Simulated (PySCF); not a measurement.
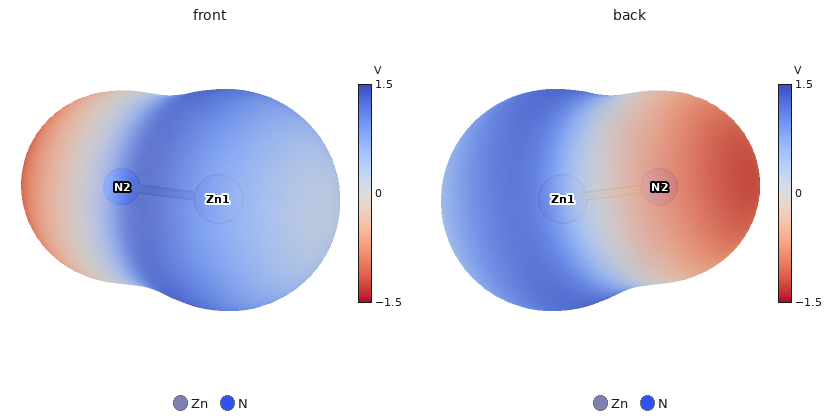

*ZnN (quartet). The molecular electrostatic potential painted on the density surface at 0.002 e/bohr³, seen from the front and from behind; red is negative and blue positive.*

Theory: PySCF 2.14.0, PBE0/def2-SVPD, non-relativistic Hamiltonian with scalar-relativistic core potentials where named, at a bond length of 2.024 Å.

Where is the surface potential most negative and most positive?

Answer. The most negative region (about −1.3 V, or −30 kcal/mol for a unit charge) lies over N2, the most positive (about +1.2 V, or +28 kcal/mol for a unit charge) over Zn1. N2 is a likely acceptor of a hydrogen bond.
